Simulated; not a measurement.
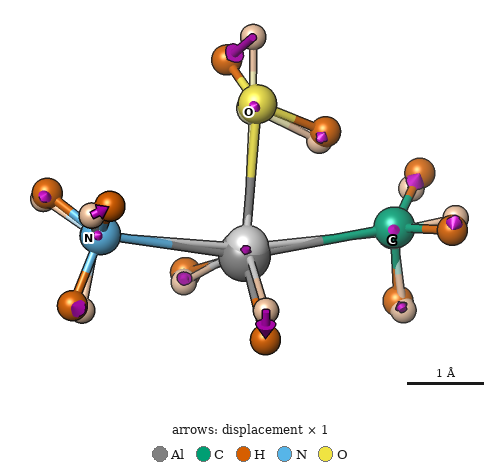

This is a constrained relaxation of CH10AlNO. The starting structure is drawn faded, the final one solid; purple arrows show the displacements, at their true length. The two geometries are superimposed by the best rigid fit.

The picture is a ball-and-stick view, seen at a tilt.

The reaction that was planned forms Al1–N6, H5–O8, C2–H7 and breaks Al1–C2, H5–N6, H7–O8 (atoms numbered from 1 in input order).

The calculation used RKS PBE0-D4/def2-SVP.

Input
```yaml
crystal:
  periodic: [false, false, false]
  atoms:
    - {symbol: Al, position_ang: [-0.293500, 0.061100, -0.279200]}
    - {symbol: C, position_ang: [1.064600, -1.031500, -1.477400]}
    - {symbol: H, position_ang: [-1.511100, -0.932000, -0.172600]}
    - {symbol: H, position_ang: [-0.314600, 1.476900, -0.969200]}
    - {symbol: H, position_ang: [-1.085800, 2.027700, 1.551600]}
    - {symbol: N, position_ang: [-1.448500, 1.136100, 1.230400]}
    - {symbol: H, position_ang: [1.262600, -0.577500, 0.112800]}
    - {symbol: O, position_ang: [0.994900, -0.131300, 1.054300]}
    - {symbol: H, position_ang: [0.498700, -0.962700, -2.414000]}
    - {symbol: H, position_ang: [2.069000, -0.674300, -1.745000]}
    - {symbol: H, position_ang: [1.159200, -2.112500, -1.301000]}
    - {symbol: H, position_ang: [-2.233600, 1.321500, 0.616500]}
    - {symbol: H, position_ang: [-1.791900, 0.607600, 2.025800]}
    - {symbol: H, position_ang: [1.630000, -0.209100, 1.767100]}
basis:
  gaussian: {orbitals: def2-SVP}
hamiltonian: {xc: pbe0, dispersion: d4}
relax: {f_tol: 0.04, max_steps: 150, escape_saddle: false, constraints: [{distance: [0, 5]}, {distance: [4, 7]}, {distance: [1, 6]}, {distance: [0, 1]}, {distance: [4, 5]}, {distance: [6, 7]}]}
```

Run as
```bash
dft run in.yaml --threads 8 --pin off --events-out ev --progress --plain --max-ram 19148MiB
```

**Atoms of which element are displaced furthest, and by how much?**

Hydrogen: up to 0.82 Å, against 0.13 Å for oxygen.

**What did the optimiser do to the structure, and how much energy did it gain?**

The atom that moves furthest after the best rigid fit is H14 (0.82 Å). Largest moves by element: H 0.82 Å, O 0.13 Å, Al 0.13 Å, C 0.13 Å, N 0.10 Å. Some distances before and after: Al1–O8 1.864 → 2.061 Å, Al1–H3 1.575 → 1.613 Å, Al1–H4 1.575 → 1.613 Å, O8–H14 0.958 → 0.966 Å. Among the angles between lasting bonds that change: Al1–O8–H14 177.4° → 115.2°, C2–Al1–N6 170.2° → 159.4°, H7–O8–H14 116.9° → 106.5°. Over 20 accepted moves (22 points after the start) the energy falls by 11.6 kcal/mol. Largest force component left free by the constraints: 1.4 eV/Å at the start, 0.0023 eV/Å at the end. The line search rejected the trial steps at points 5, 11 of the run, counted from 0. The forces were under the threshold at step 13 (counted from 0), but the run went on from there.

Cost: the PBE0-D4/def2-SVP run behind this (14 atoms in its input) needed 26 s of wall time on 8 threads of Arm Neoverse V1. The host was shared with other jobs. The program was a development build.
